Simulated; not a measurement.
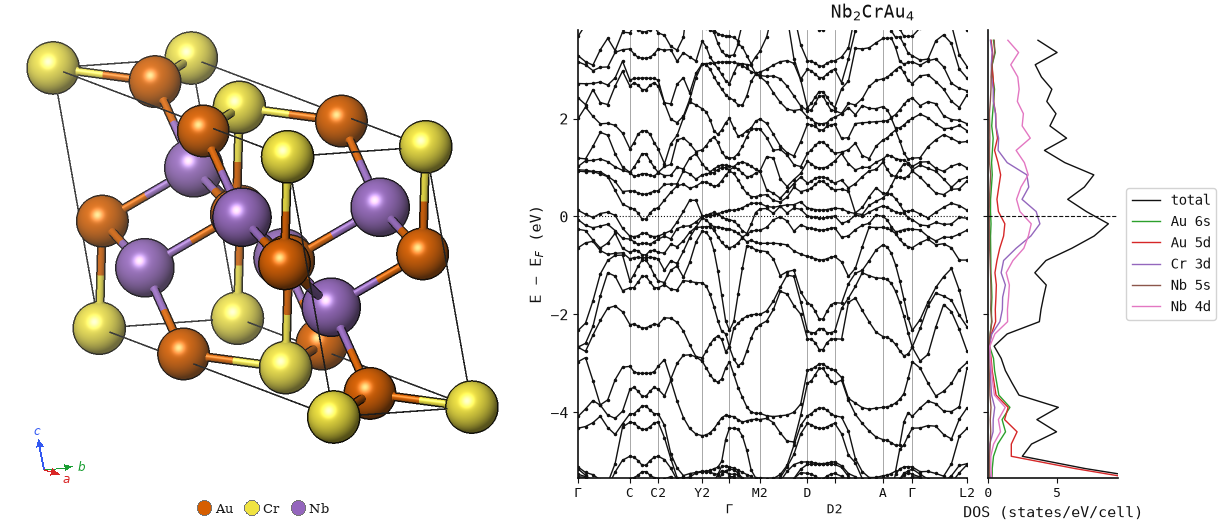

Band structure and density of states, beside the structure. Energies are counted from the Fermi level. The path runs straight from each named point to the next. The partial curves are projected on Löwdin-orthogonalised atomic shells.

System: Nb₂CrAu₄, space group C2/m, 7 atoms in the cell.

Space group C2/m (No. 12). a = 12.724 Å, b = 3.266 Å, c = 5.892 Å, α = 90.00°, β = 115.16°, γ = 90.00°
```json
{"atom": "Au", "site": "4i", "symmetry": "m", "x": "0.6353", "y": "0.0000", "z": "0.9746"}
{"atom": "Cr", "site": "2a", "symmetry": "2/m", "x": "0.0000", "y": "0.0000", "z": "0.0000"}
{"atom": "Au", "site": "4i", "symmetry": "m", "x": "0.8990", "y": "0.0000", "z": "0.5540"}
{"atom": "Nb", "site": "4i", "symmetry": "m", "x": "0.7575", "y": "0.5000", "z": "0.3200"}
```

Method: DFT with r2SCAN, PAW plane waves, no spin polarisation, 7×7×4 k mesh, 500 eV cutoff, Fermi-Dirac smearing of 0.1 eV.

### Metal, semiconductor or insulator?

A metal: bands cross the Fermi level along this path.

### What is the density of states at the Fermi level?

The density of states at the Fermi level is about 7.9 per eV and cell (mean within 0.25 eV), or 1.1 per atom.

### By band count a gap could open at this filling. What closes it?

The last band that the electron count would fill rises to 0.22 eV above the Fermi level at A, leaving holes there, and the next band dips to 0.41 eV below it between C and C2, holding electrons: an overlap of 0.63 eV.

### What carries the states at the Fermi level?

By projected weight, the states within 0.3 eV of the Fermi level are Cr 3d (45 %), Nb 4d (35 %) and Au 5d (15 %).

The run has no spin polarisation, so a magnetic state may lie lower. The structure was built from a prototype or by substitution, so it need not be a known phase. The atoms aren't at rest in this cell (largest force 9.5 eV/Å), so the relaxed material can differ. The cell is at 58 GPa in this functional. Spin-orbit coupling is left out, which matters for Au.

Run time: the run behind this (7 atoms in its input) took 1.9 min of wall time on one thread (processor not recorded). Command: `dft run input.yaml --threads 1 --pin off --max-ram 2560MiB --backend cpu --events-out ev --progress --plain --runs-dir out`. The program was a development build.
